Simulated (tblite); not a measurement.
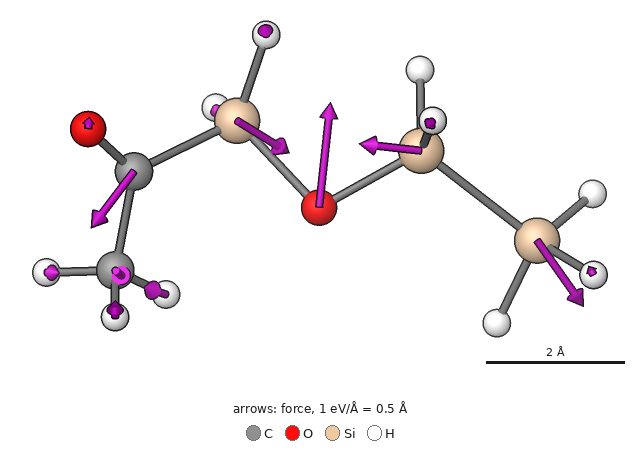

Starting geometry of C2H10O2Si3 (charge +1, multiplicity 2) with the computed forces as purple arrows. A ball-and-stick model, seen face on.

Theory: GFN2-xTB geometry optimisation, gas phase in tblite 0.8.0. 

**Is this structure relaxed? If not, where do the atoms go?**

It isn't relaxed: the largest force vector, on an O atom, is 3.11 eV/Å. The final displacements have little in common with the starting forces (cosine between the two patterns 0.15). After 295 geometry steps the energy has fallen by 87.1 kcal/mol. The largest move after the best rigid fit is that of an H atom, 2.77 Å. By element the largest moves are H 2.77 Å, O 2.55 Å, Si 1.68 Å, C 1.14 Å. Some distances before and after: O–Si 4.991 → 1.615 Å, Si–Si 4.699 → 3.085 Å, C–Si 4.203 → 2.602 Å, O–Si 3.232 → 1.734 Å. New bonds form, among them: O–Si (3.23 → 1.73 Å), O–Si (4.99 → 1.61 Å). Bonds break, among them: Si–Si (2.24 → 3.08 Å). Bond angles that change, for instance: C–C–Si 114.0° → 130.7°, H–Si–H 109.4° → 124.3°, O–Si–H 112.9° → 101.0°. Among other motions, torsion angles change about O–Si by about 140°, C–Si by about 130°, C–C by about 120°.

Timing: the GFN2-xTB geometry optimisation behind this (17 atoms in its input) took 2.4 s on one thread of Arm Neoverse V2, with a peak memory of 0.18 GiB. The host was shared with other jobs.
